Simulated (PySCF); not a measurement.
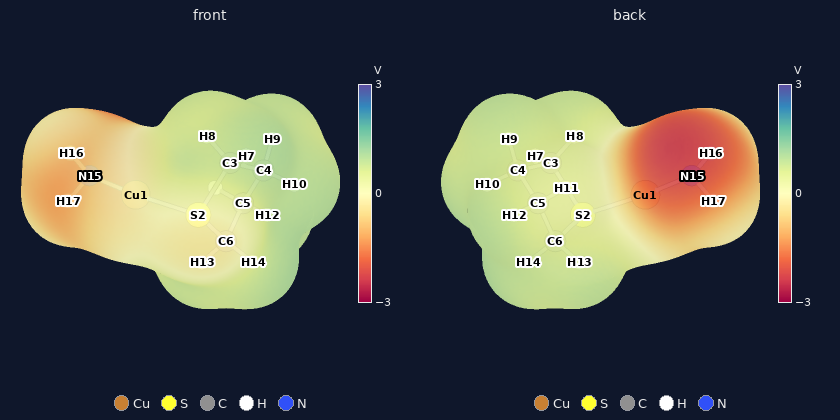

Figure 1: C₄H₁₀CuNS (SMILES [NH2][Cu]<-[S]1CCCC1). The molecular electrostatic potential painted on the density surface at 0.001 e/bohr³, seen from the front and from behind; the colour scale runs from red (negative) to blue (positive).

Geometry: PBE0-D3(BJ)/def2-SVP.

Method: CAM-B3LYP/def2-SVPD, SCF density, gas phase in PySCF 2.14.0.

Input

```
{"job": {"kind": "uv", "xc": "CAM-B3LYP", "basis": "def2-SVPD", "ip": false, "nstates": 15}, "charge": 0, "multiplicity": 1}
Cu     0.046022     1.353960    -1.625764
S     -0.062910     1.415293     0.590990
C      1.296614     0.231095     1.009158
C      0.623884    -1.073660     1.427697
C     -0.695640    -1.178156     0.671996
C     -1.382635     0.163482     0.852007
H      1.910391     0.674360     1.805198
H      1.918484     0.110758     0.112305
H      1.285752    -1.930319     1.229902
H      0.425195    -1.057268     2.511864
H     -0.509212    -1.350134    -0.401531
H     -1.324116    -2.001860     1.045101
H     -2.186578     0.356440     0.129557
H     -1.779097     0.291837     1.871004
N      0.119658     1.033025    -3.425537
H      0.946927     1.470823    -3.839412
H     -0.661280     1.489732    -3.904284
```

Launched as:

```sh
OMP_NUM_THREADS=1 python probes_run.py task.json out
```

Where is the surface potential most negative and most positive?

The most negative region (about −2.4 V) lies over N15, the most positive (about +1.1 V) over H7, H10 and H14. N15 is a likely acceptor of a hydrogen bond.

What dipole moment does the calculation give?

Its dipole moment is 6.03 D.

Run time: the TDDFT CAM-B3LYP/def2-SVPD run behind this (17 atoms in its input) took 2.1 min on one thread of Arm Neoverse V1, with a peak memory of 1.4 GiB. The host was shared with other jobs, which can slow a run.
